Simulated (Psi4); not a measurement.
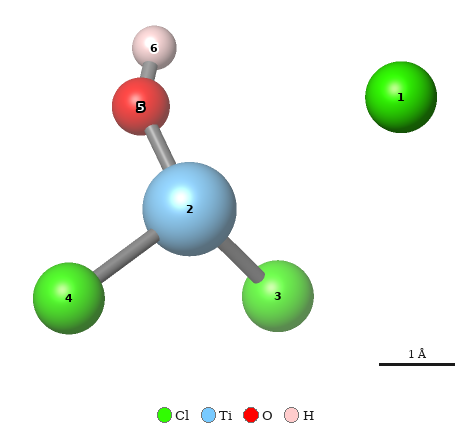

**Figure 1.** The structure (ball-and-stick view, seen at a tilt; atoms are numbered from 1 in the order of the input). Sticks mark near contacts.

Single-point calculation, with input and output: TiHCl3O

System: TiHCl3O.
Method: PBE/def2-SVP, UKS, dispersion D3(BJ) (Psi4 1.11).

The run did not end well.

### Input (calc.dat)
```
memory 1.6 GB

molecule mol {
  0 1
  Cl    -3.487665    -1.411965     3.106186
  Ti    -0.080580    -0.347470    -0.093680
  Cl     1.757320    -1.362960     0.488070
  Cl    -0.693400    -0.978720    -2.087950
  O      0.191890     1.375840    -0.087440
  H      0.454040     2.144630     0.420190
  symmetry c1
}

set globals {
  basis              def2-SVP
  reference          uks
  guess_mix          true
  level_shift        0.3
  level_shift_cutoff 1e-09
  d_convergence      1e-06
  maxiter            150
}

set reference uhf
set stability_analysis follow
set max_attempts 5
energy('scf')
set reference uks
set stability_analysis none
set guess read
set guess_mix false

energy('pbe-d3(bj)')
```

Command:
```bash
psi4 calc.dat calc.out -n 1
```

### Log
```
Psi4 1.11 release

   => Loading Basis Set <=

    Name: DEF2-SVP
    Role: ORBITAL
    Keyword: BASIS

         ---------------------------------------------------------
                                   SCF
                              UHF Reference
                        1 Threads,   1525 MiB Core
         ---------------------------------------------------------

  ==> Geometry <==

    Molecular point group: c1
    Full point group: C1

    Geometry (in Angstrom), charge = 0, multiplicity = 1:

       Center              X                  Y                   Z               Mass
    ------------   -----------------  -----------------  -----------------  -----------------
         CL          -2.986700954394    -0.683392726419     2.828264893082    34.968852682000
         TI           0.420384045606     0.381102273581    -0.371601106918    47.947941980000
         CL           2.258284045606    -0.634387726419     0.210148893082    34.968852682000
         CL          -0.192435954394    -0.250147726419    -2.365871106918    34.968852682000
         O            0.692854045606     2.104412273581    -0.365361106918    15.994914619570
         H            0.955004045606     2.873202273581     0.142268893082     1.007825032230

  Running in c1 symmetry.

  Rotational constants: A =      0.05119  B =      0.01896  C =      0.01673 [cm^-1]
  Rotational constants: A =   1534.52411  B =    568.26321  C =    501.58613 [MHz]
  Nuclear repulsion =  443.633750797997607

  Charge       = 0
  Multiplicity = 1
  Electrons    = 82
  Nalpha       = 41
  Nbeta        = 41

  ==> Algorithm <==

  SCF Algorithm Type is DF.
  DIIS enabled.
  MOM disabled.
  Fractional occupation disabled.
  Guess Type is SAD.
  Energy threshold   = 1.00e-06
  Density threshold  = 1.00e-06
  Integral threshold = 1.00e-12

  ==> Primary Basis <==

  Basis Set: DEF2-SVP
    Blend: DEF2-SVP
    Number of shells: 44
    Number of basis functions: 104
    Number of Cartesian functions: 113
    Spherical Harmonics?: true
    Max angular momentum: 3

   => Loading Basis Set <=

    Name: (DEF2-SVP AUX)
    Role: JKFIT
    Keyword: DF_BASIS_SCF

  ==> Integral Setup <==

  DFHelper Memory: AOs need 0.058 GiB; user supplied 1.118 GiB.
  SCF_SUBTYPE=INCORE selected. In-core MEM_DF algorithm will be used.
  Using in-core AOs.

  ==> MemDFJK: Density-Fitted J/K Matrices <==

    J tasked:                   Yes
    K tasked:                   Yes
    wK tasked:                   No
    Memory [MiB]:              1144
    Algorithm:                 Core
    Schwarz Cutoff:           1E-12
    Mask sparsity (%):      16.0318
    Fitting Condition:        1E-10

   => Auxiliary Basis Set <=

  Basis Set: (DEF2-SVP AUX)
    Blend: DEF2-UNIVERSAL-JKFIT
    Number of shells: 203
    Number of basis functions: 743
    Number of Cartesian functions: 955
    Spherical Harmonics?: true
    Max angular momentum: 6

  Minimum eigenvalue in the overlap matrix is 1.8188832906E-02.
  Reciprocal condition number of the overlap matrix is 4.8178844127E-03.
    Using symmetric orthogonalization.

  ==> Pre-Iterations <==

  SCF Guess: Superposition of Atomic Densities via on-the-fly atomic UHF (no occupation information).

   -------------------------
    Irrep   Nso     Nmo
   -------------------------
     A        104     104
   -------------------------
    Total     104     104
   -------------------------

  ==> Iterations <==

                           Total Energy        Delta E     RMS |[F,P]|

   @DF-UHF iter SAD: -2300.13220126711167   -2.30013e+03   0.00000e+00
  Mixing beta HOMO/LUMO orbitals (41,42)
   @DF-UHF iter   1: -2301.28327019779499   -1.15107e+00   8.00000e-03 ADIIS/DIIS/SHIFT
   @DF-UHF iter   2: -2300.28914281972584    9.94127e-01   1.52607e-02 ADIIS/DIIS/SHIFT
   @DF-UHF iter   3: -2301.01920344299469   -7.30061e-01   1.08986e-02 ADIIS/DIIS/SHIFT
   @DF-UHF iter   4: -2301.55396592434590   -5.34762e-01   4.74161e-03 ADIIS/DIIS/SHIFT
   @DF-UHF iter   5: -2301.69821020046675   -1.44244e-01   1.99452e-03 ADIIS/DIIS/SHIFT
   @DF-UHF iter   6: -2301.72792935510506   -2.97192e-02   8.56085e-04 ADIIS/DIIS/SHIFT
   @DF-UHF iter   7: -2301.73573443551049   -7.80508e-03   3.59803e-04 ADIIS/DIIS/SHIFT
   @DF-UHF iter   8: -2301.73848568365474   -2.75125e-03   2.21222e-04 ADIIS/DIIS/SHIFT
   @DF-UHF iter   9: -2301.74061930195239   -2.13362e-03   1.84825e-04 ADIIS/DIIS/SHIFT
   @DF-UHF iter  10: -2301.74277651826105   -2.15722e-03   1.67919e-04 ADIIS/DIIS/SHIFT
[... 99 lines of further cycles ...]
   @DF-UHF iter 110: -2301.74934457480913   -4.77678e-07   3.33223e-06 DIIS/SHIFT
   @DF-UHF iter 111: -2301.74934493501314   -3.60204e-07   3.78952e-06 DIIS/SHIFT
   @DF-UHF iter 112: -2301.74934515642917   -2.21416e-07   2.18585e-06 DIIS/SHIFT
   @DF-UHF iter 113: -2301.74934523028924   -7.38601e-08   1.15421e-06 DIIS/SHIFT
   @DF-UHF iter 114: -2301.74934523659567   -6.30644e-09   1.22703e-06 DIIS/SHIFT
   @DF-UHF iter 115: -2301.74934528273525   -4.61396e-08   1.27482e-06 DIIS/SHIFT
   @DF-UHF iter 116: -2301.74934534580916   -6.30739e-08   1.26368e-06 DIIS/SHIFT
   @DF-UHF iter 117: -2301.74934536915816   -2.33490e-08   1.23232e-06 DIIS/SHIFT
   @DF-UHF iter 118: -2301.74934539396372   -2.48056e-08   1.07216e-06 DIIS/SHIFT
   @DF-UHF iter 119: -2301.74934541600442   -2.20407e-08   9.71757e-07 DIIS/SHIFT
  Energy and wave function converged.

    Negative totally symmetric eigenvalue detected: -0.197458
    Wavefunction unstable!
    Lowest UHF->UHF stability eigenvalues:
       A -0.197458

    Rotating orbitals by 0.5 * pi / 2 radians along unstable eigenvector.
    Running SCF again with the rotated orbitals.
   @DF-UHF iter 120: -2301.58643692644637   -2.30159e+03   5.05204e-03 ADIIS/DIIS/SHIFT
   @DF-UHF iter 121: -2301.83111195835363   -2.44675e-01   2.33073e-03 ADIIS/DIIS/SHIFT
   @DF-UHF iter 122: -2301.88470857801713   -5.35966e-02   9.62699e-04 ADIIS/DIIS/SHIFT
   @DF-UHF iter 123: -2301.90108341483938   -1.63748e-02   4.90677e-04 ADIIS/DIIS/SHIFT
   @DF-UHF iter 124: -2301.90630269592612   -5.21928e-03   3.00199e-04 ADIIS/DIIS/SHIFT
   @DF-UHF iter 125: -2301.90860994409468   -2.30725e-03   1.84286e-04 ADIIS/DIIS/SHIFT
   @DF-UHF iter 126: -2301.90981533441118   -1.20539e-03   1.04019e-04 ADIIS/DIIS/SHIFT
   @DF-UHF iter 127: -2301.91021224472343   -3.96910e-04   6.06804e-05 DIIS/SHIFT
   @DF-UHF iter 128: -2301.91035971446445   -1.47470e-04   4.27621e-05 DIIS/SHIFT
   @DF-UHF iter 129: -2301.91046074000860   -1.01026e-04   3.56144e-05 DIIS/SHIFT
   @DF-UHF iter 130: -2301.91055466680973   -9.39268e-05   3.17956e-05 DIIS/SHIFT
   @DF-UHF iter 131: -2301.91067667634888   -1.22010e-04   2.89367e-05 DIIS/SHIFT
   @DF-UHF iter 132: -2301.91073162020484   -5.49439e-05   2.59836e-05 DIIS/SHIFT
   @DF-UHF iter 133: -2301.91090206681110   -1.70447e-04   3.10490e-05 DIIS/SHIFT
   @DF-UHF iter 134: -2301.91098108857659   -7.90218e-05   2.34826e-05 DIIS/SHIFT
   @DF-UHF iter 135: -2301.91101746815229   -3.63796e-05   1.69851e-05 DIIS/SHIFT
   @DF-UHF iter 136: -2301.91104288793167   -2.54198e-05   1.45080e-05 DIIS/SHIFT
   @DF-UHF iter 137: -2301.91106322899577   -2.03411e-05   1.27227e-05 DIIS/SHIFT
   @DF-UHF iter 138: -2301.91107642710131   -1.31981e-05   1.13227e-05 DIIS/SHIFT
   @DF-UHF iter 139: -2301.91109090557484   -1.44785e-05   1.09154e-05 DIIS/SHIFT
   @DF-UHF iter 140: -2301.91109882039609   -7.91482e-06   1.03203e-05 DIIS/SHIFT
   @DF-UHF iter 141: -2301.91110835303425   -9.53264e-06   1.02263e-05 DIIS/SHIFT
   @DF-UHF iter 142: -2301.91111579543485   -7.44240e-06   1.01128e-05 DIIS/SHIFT
   @DF-UHF iter 143: -2301.91112213955739   -6.34412e-06   1.00867e-05 DIIS/SHIFT
   @DF-UHF iter 144: -2301.91112774112025   -5.60156e-06   1.00966e-05 DIIS/SHIFT
   @DF-UHF iter 145: -2301.91112719344619    5.47674e-07   1.04250e-05 DIIS/SHIFT
   @DF-UHF iter 146: -2301.91112533730075    1.85615e-06   1.06015e-05 DIIS/SHIFT
   @DF-UHF iter 147: -2301.91112274205898    2.59524e-06   1.07080e-05 DIIS/SHIFT
   @DF-UHF iter 148: -2301.91111882070481    3.92135e-06   1.08757e-05 DIIS/SHIFT
   @DF-UHF iter 149: -2301.91111766456333    1.15614e-06   1.05998e-05 DIIS/SHIFT
   @DF-UHF iter 150: -2301.91111709955476    5.65009e-07   1.05033e-05 DIIS/SHIFT

PsiException: Could not converge SCF iterations in 150 iterations.

psi4.driver.p4util.exceptions.SCFConvergenceError: Could not converge SCF iterations in 150 iterations.

Printing out the relevant lines from the Psithon --> Python processed input file:
    core.set_global_option("D_CONVERGENCE", 1e-06)
    core.set_global_option("MAXITER", 150)
    core.set_global_option("REFERENCE", "uhf")
    core.set_global_option("STABILITY_ANALYSIS", "follow")
    core.set_global_option("MAX_ATTEMPTS", 5)
--> energy('scf')
    core.set_global_option("REFERENCE", "uks")
    core.set_global_option("STABILITY_ANALYSIS", "none")
    core.set_global_option("GUESS", "read")
    core.set_global_option("GUESS_MIX", "false")
    energy('pbe-d3(bj)')

!-------------------------------------------------------!
!                                                       !
!  Could not converge SCF iterations in 150 iterations. !
!                                                       !
!-------------------------------------------------------!

    Psi4 run time: 0:00:12.68
```

### What the run reported

```json
{"quantity": "outcome", "value": "not converged"}
{"quantity": "hardware", "value": "1 thread of Intel Xeon (Granite Rapids), 64 GiB of memory available, shared host"}
{"quantity": "wall time", "value": "14 s"}
{"quantity": "peak memory", "value": "0.3 GiB"}
```

The run did not converge: “Could not converge SCF iterations in 150 iterations.” Its last values are not results. The record of the run, not the program, notes: occupations held by overlap or a lasting level shift; may not be the lowest state.
